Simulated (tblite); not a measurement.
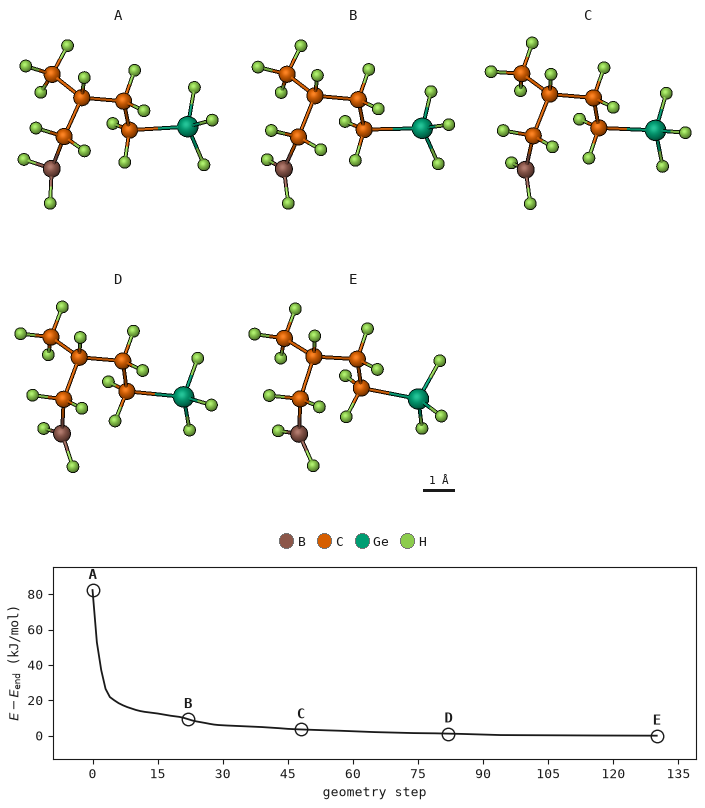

Frames of a relaxation of C5H15BGe, marked on the history of the run. The picture is a ball-and-stick view, seen at a tilt.

All numbers below come from GFN2-xTB geometry optimisation, gas phase in tblite. 

**What happens along the run?**

An H atom moves most after the best rigid fit: 1.08 Å. Largest moves by element: H 1.08 Å, B 0.41 Å, Ge 0.31 Å, C 0.23 Å. Some distances before and after: Ge–H 1.567 → 1.495 Å, C–C 1.481 → 1.534 Å, C–H 1.135 → 1.094 Å, C–C 1.503 → 1.541 Å. Bond angles that change, for instance: C–C–Ge 105.0° → 112.6°, H–C–H 116.1° → 108.6°, C–C–H 116.7° → 110.4°. After 130 geometry steps the energy has fallen by 82.3 kJ/mol. Cost: 1 s on 1 thread of Arm Neoverse V1 (shared host). From step 0 to 22: an H atom moves most (0.33 Å), energy −73.0 kJ/mol. From step 22 to 48: an H atom moves most (0.38 Å), energy −5.83 kJ/mol. From step 48 to 82: an H atom moves most (0.43 Å), energy −2.32 kJ/mol. From step 82 to 130: an H atom moves most (0.40 Å), energy −1.20 kJ/mol.

```
step  E − E(0), kJ/mol
   0              0.00
   1            -29.54
   2            -45.19
   3            -55.83
   4            -60.47
   5            -62.29
   6            -63.90
   7            -65.12
   8            -66.14
   9            -66.98
  10            -67.77
  16            -70.20
  23            -73.71
  29            -76.28
  35            -76.99
  42            -77.89
  48            -78.78
  54            -79.28
  61            -79.89
  67            -80.41
  73            -80.81
  79            -80.98
  86            -81.38
  92            -81.86
  98            -82.00
 105            -82.05
 111            -82.15
 117            -82.20
 124            -82.26
 130            -82.29
```
